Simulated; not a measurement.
# I(V) of Zn(0001) / 5.0 Å / 3 layers Re(0001) / 4.5 Å / Zn(0001), part 2 of 2

Aim: the current through Zn(0001) / 5.0 Å / 3 layers Re(0001) / 4.5 Å / Zn(0001) against voltage, with the density solved under bias.

unnamed code; plane-wave DFT, PBE, PAW files; density and current solved under bias between two reservoirs (Landauer), atoms on ideal sites; PAW set soft_1.

So far. Step 2 (With a voltage probe of 50 meV): The biased cycles converged, and the potential of a lead differs from one period to the next by at most 58 meV, more than the few hundredths of an eV wanted.

**3. Coherent transport alone**

The probe is taken away, which leaves coherent transport: elastic scattering and the film's resonances stay, the loss of phase and energy in the film goes, and states bound in the film are filled by rule, by the side they lie on.

Input file input.yaml:

```yaml
crystal:
  lattice:
    - [2.6648, 0.0, 0.0]
    - [-1.3324, 2.307784496, 0.0]
    - [0.0, 0.0, 72.8055011753]
  atoms:
    - { symbol: Zn, position: [0.3333333333, 0.6666666667, 0.0961465808] }
    - { symbol: Zn, position: [0.6666666667, 0.3333333333, 0.1301186016] }
    - { symbol: Zn, position: [0.3333333333, 0.6666666667, 0.1640906224] }
    - { symbol: Zn, position: [0.6666666667, 0.3333333333, 0.1980626432] }
    - { symbol: Zn, position: [0.3333333333, 0.6666666667, 0.232034664] }
    - { symbol: Zn, position: [0.6666666667, 0.3333333333, 0.2660066848] }
    - { symbol: Zn, position: [0.3333333333, 0.6666666667, 0.2999787056] }
    - { symbol: Zn, position: [0.6666666667, 0.3333333333, 0.3339507264] }
    - { symbol: Zn, position: [0.3333333333, 0.6666666667, 0.3679227471] }
    - { symbol: Zn, position: [0.6666666667, 0.3333333333, 0.4018947679] }
    - { symbol: Re, position: [0.3333333333, 0.6666666667, 0.4705708971] }
    - { symbol: Re, position: [0.6666666667, 0.3333333333, 0.5034338065] }
    - { symbol: Re, position: [0.3333333333, 0.6666666667, 0.5362967158] }
    - { symbol: Zn, position: [0.6666666667, 0.3333333333, 0.5981052321] }
    - { symbol: Zn, position: [0.3333333333, 0.6666666667, 0.6320772529] }
    - { symbol: Zn, position: [0.6666666667, 0.3333333333, 0.6660492736] }
    - { symbol: Zn, position: [0.3333333333, 0.6666666667, 0.7000212944] }
    - { symbol: Zn, position: [0.6666666667, 0.3333333333, 0.7339933152] }
    - { symbol: Zn, position: [0.3333333333, 0.6666666667, 0.767965336] }
    - { symbol: Zn, position: [0.6666666667, 0.3333333333, 0.8019373568] }
    - { symbol: Zn, position: [0.3333333333, 0.6666666667, 0.8359093776] }
    - { symbol: Zn, position: [0.6666666667, 0.3333333333, 0.8698813984] }
    - { symbol: Zn, position: [0.3333333333, 0.6666666667, 0.9038534192] }
kpoints:
  mp_grid: { grid: [8, 8, 1] }
hamiltonian:
  xc: pbe
  pseudopotentials: { kind: paw, paw: { folder: soft_1 } }
scf:
  occupations: { method: fermi_dirac, width: 0.1 }
  max_iter: 80
output:
  current_voltage:
    leads: [[4, 6], [17, 19]]
    bias: [0.5]
    kmesh: [16, 16]
    de: 0.036
    electrode_ends: [9, 13]
  write_potential: true
  write_density: true
  volumetric_format: npy
```

Command:

```bash
$ dft run input.yaml --threads 4 --pin off --max-ram 15360MiB --backend cpu --events-out ev --progress --plain --runs-dir out
```

Numbers of over 12 decimals in the logs are rounded to 6 here.

Log:

```text
[...]
Crystal: 23 atoms, lattice volume = 447.738 Å³
Basis set: ecut = 420 eV, 8937 PW (Γ)
Bands: 171, of which v1, the nominal top of the filled ones, is band 143 counted from 1 (142 counted from 0)
Symmetry: 6 space group operations
[...]
k-points: 10 of 64 (time reversal used)
[...]
SCF iter   1: F=—  HF=-98996.341655 eV  |F-HF|=—  |Δ(HF+E_count)|=         —  Δρ=7.15e-2  dr2=2.82e3  ethr=3.10e-3  ⟨swp⟩=8.5  Hψ=8251  notcnv=0  defer=51
[...]
SCF iter  12: F=-98985.274388 eV  HF=-98985.274388 eV  |F-HF|=1.27e-9  |Δ(HF+E_count)|=   3.27e-8  Δρ=1.89e-6  dr2=1.55e-8  ethr=3.51e-11  ⟨swp⟩=13.4  Hψ=6964  notcnv=0
SCF 1 converged in 12 iterations: F = -98985.274388 eV  dr2 = 1.55e-8
[...]
bias +0 V, iteration  1: dr2 5.88e-2 eV, mean Fermi level 8.8746 eV
bias +0 V, iteration  2: dr2 1.12e-3 eV, mean Fermi level 8.8691 eV
bias +0 V, iteration  3: dr2 1.25e-3 eV, mean Fermi level 8.8712 eV
bias +0 V, iteration  4: dr2 2.69e-5 eV, mean Fermi level 8.8706 eV
bias +0 V, iteration  5: dr2 2.55e-6 eV, mean Fermi level 8.8706 eV
bias +0 V, iteration  6: dr2 3.61e-7 eV, mean Fermi level 8.8706 eV
bias +0 V, iteration  7: dr2 1.52e-7 eV, mean Fermi level 8.8706 eV
bias +0 V, iteration  8: dr2 1.31e-8 eV, mean Fermi level 8.8706 eV
bias +0.5 V, iteration  1: dr2 7.75e1 eV, mean Fermi level 8.9381 eV
bias +0.5 V, iteration  2: dr2 1.85e1 eV, mean Fermi level 8.8894 eV
bias +0.5 V, iteration  3: dr2 1.66e0 eV, mean Fermi level 8.8623 eV
bias +0.5 V, iteration  4: dr2 1.25e0 eV, mean Fermi level 8.8865 eV
bias +0.5 V, iteration  5: dr2 2.04e-2 eV, mean Fermi level 8.8729 eV
bias +0.5 V, iteration  6: dr2 2.34e-3 eV, mean Fermi level 8.8730 eV
bias +0.5 V, iteration  7: dr2 6.93e-4 eV, mean Fermi level 8.8719 eV
bias +0.5 V, iteration  8: dr2 9.18e-5 eV, mean Fermi level 8.8718 eV
bias +0.5 V, iteration  9: dr2 2.21e-5 eV, mean Fermi level 8.8720 eV
bias +0.5 V, iteration 10: dr2 8.18e-6 eV, mean Fermi level 8.8720 eV
bias +0.5 V, iteration 11: dr2 4.74e-6 eV, mean Fermi level 8.8720 eV
bias +0.5 V, iteration 12: dr2 4.34e-8 eV, mean Fermi level 8.8720 eV
transmission: 153 of 1530 steps passed
transmission: 306 of 1530 steps passed
[...]
transmission: 1560 of 1560 steps passed
[...]
SCF converged after 12 iterations
Free energy (F): -98985.274388 eV
[...]
Internal energy: -98984.974909 eV  (E = F + TS)
E sigma→0 (E₀):  -98985.124648 eV
Entropy (-TS):   -0.299478 eV (-13.021 meV/atom)
Fermi energy:    8.876159 eV
[...]
--- Band table (eV; the first three rows and the last of 10) ---
  k-point 0: bands = [... 139 lower, 7.1133, 7.1133, 7.2451, 7.3636, 7.4234, 7.4234, 7.6424, 7.6424, ... 24 higher]
  k-point 1: bands = [... 139 lower, 6.5574, 6.9411, 7.1069, 7.5517, 7.6363, 7.7355, 7.9568, 8.0010, ... 24 higher]
  k-point 2: bands = [... 139 lower, 6.8601, 6.8742, 8.1266, 8.2044, 8.3122, 8.7271, 9.2119, 9.2843, ... 24 higher]
  k-point 9: bands = [... 139 lower, 9.1451, 9.1452, 9.1606, 9.1619, 9.8133, 10.2529, 10.2858, 10.2925, ... 24 higher]
--- Current–voltage curve ---
[...]
electrodes : end at 29.26 and 43.55 Å
  density    : 206 bands, filled at a thermal energy of 1.000e-1 eV; current at 300 K
[...]
At 0 V the conductance is 5.8602e-7 S, 9.5291e12 S/m².
  At 0.5 V, more electrons lie in bound states, which couple to no lead and are filled by their side, than have moved since 0 V: before a thin film that holds them the field can be low. See output.current_voltage.electrode_ends.
```

Elapsed: 4.9 min, on 4 threads of Arm Neoverse V1, shared host; peak memory 2.5 GiB; 18 min of CPU time.

Numbers from this step:

- conductance at 0 V: 9.53e12 S/m²
- conductance at 0 V per cell: 0.007563 G₀
- current at 0.5 V: 3.23e-7 A
- voltage drop at 0.5 V: 0.4929 V
- I/V at the lowest positive bias, per cell: 0.008347 G₀

Cell area 6.150 Å². Current through one cell, I against bias:

```csv
bias (V),"current through one cell, I (nA)"
0.000,0
0.500,323
```

Curves for up to five of the biases; the window between the two Fermi levels is ±V/2. Table of transmission per spin, zone mean by energy, zero at the mean Fermi level; read off at these points:

```csv
energy (eV),0 V,0.5 V
-0.540,-,0.0240
-0.468,-,0.0186
-0.360,-,0.0168
-0.288,0.0171,0.0401
-0.216,0.00709,0.00602
-0.108,0.00551,0.00607
-0.036,0.00824,0.00410
0.000,0.00439,0.00433
0.036,0.00532,0.0118
0.108,0.0161,0.00568
0.216,0.00879,0.00962
0.288,0.0203,0.0249
0.360,-,0.0263
0.468,-,0.0600
0.540,-,0.0903
```

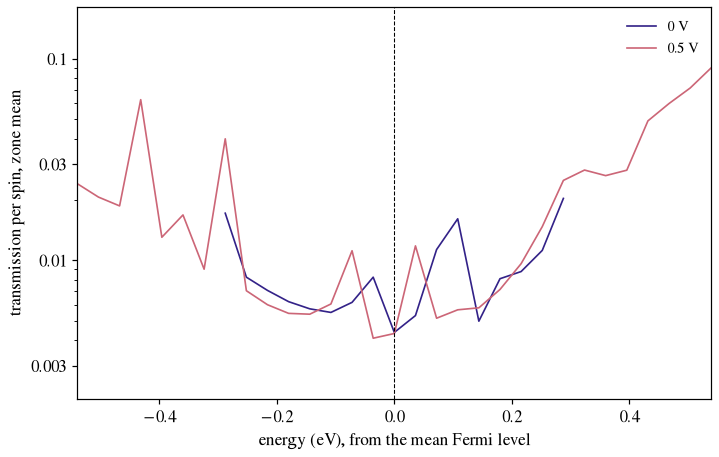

Transmission per spin, zone mean against energy.

The open channels of the leads at 0 V, zone mean by energy, zero at the Fermi level:

```csv
energy (eV),channels left,channels right
-0.288,0.730,0.730
-0.252,0.730,0.730
-0.216,0.730,0.730
-0.180,0.730,0.730
-0.144,0.730,0.730
-0.108,0.684,0.684
-0.072,0.684,0.684
-0.036,0.684,0.684
0.000,0.660,0.660
0.036,0.660,0.660
0.072,0.660,0.660
0.108,0.660,0.660
0.144,0.637,0.637
0.180,0.637,0.637
0.216,0.637,0.637
0.252,0.602,0.602
0.288,0.566,0.566
```

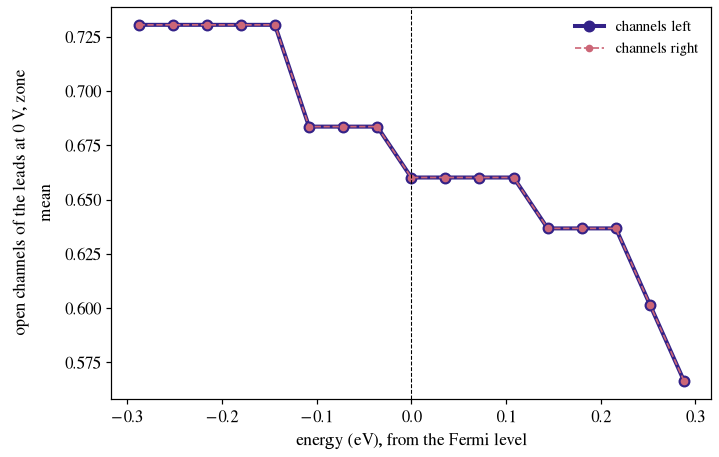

Open channels of the leads at 0 V, zone mean, plotted against energy.

The Hartree potential energy less that at 0 V, planar mean, 0.5 V oscillates, so the rows of the table below give means over windows of 10 Å about each position, cut where the curve ends. Its maxima inside the range that stand out by 2 % of the span (Å: eV): 9.5: 0.251, 33.8: 0.0533, 39.5: 0.0506. Its minima: 32.8: 0.0176, 36.6: -0.115, 63.5: -0.248.

Hartree potential energy less that at 0 V, planar mean, 0.5 V against z; means over each step:

```csv
z (Å),"Hartree potential energy less that at 0 V, planar mean, 0.5 V (eV)"
0,0.110
10,0.249
20,0.248
30,0.167
40,-0.101
50,-0.245
60,-0.246
70,-0.165
```

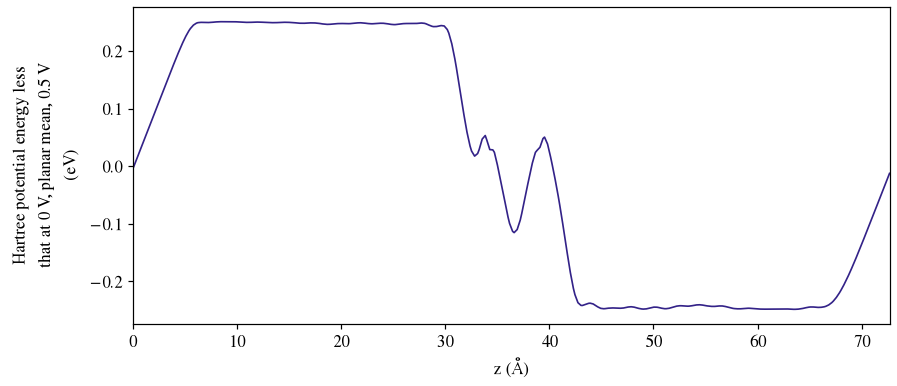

Hartree potential energy less that at 0 V, planar mean, 0.5 V against z.

The conductance at 0 V is 9.5e12 S/m², 37 % under the 1.5e13 S/m² of the last finished run.

**4. What came out**

```json
{"conductance at 0 V, with the probe": "1.5e13 S/m²", "current density at 0.5 V, with the probe": "9.23e12 A/m²", "voltage drop at 0.5 V, with the probe": "0.489 V"}
```

In words: With the voltage probe the junction passes 9.2e12 A/m² at 0.5 V and has a conductance of 1.5e13 S/m² at 0 V. With 0.012 G0 per surface cell the junction is in the tunnelling regime. 97.8 % of the bias falls between the cuts in the two leads at 0.5 V, the rest at the reservoirs. The leads' potential fails to repeat by up to 58 meV, more than the few hundredths of an eV wanted. On every other k-point the current with the probe differs by up to 30 % (at 0.5 V), so the mesh isn't converged. On every other k-point the current without the probe differs by up to 78 % (at 0.5 V), so these currents give the order of magnitude alone. With the voltage probe the current at 0.5 V is 1.75 times that of coherent transport alone, a difference no larger than the currents' own change on the half mesh. Spin-orbit coupling is left out, which matters for Re. Re(0001) is compressed by 3.5 % in plane to fit Zn(0001), at its own atomic volume.

[Logs are printed without paths, hosts, clocks, repeated set-up lines and the standing remarks that a program may print on its own settings, such as how far it seeks lower states.]

[Hosts, paths, dates, database ids (printed as entryN), source tags and the programs' standing remarks are cut or masked in the printed files.]
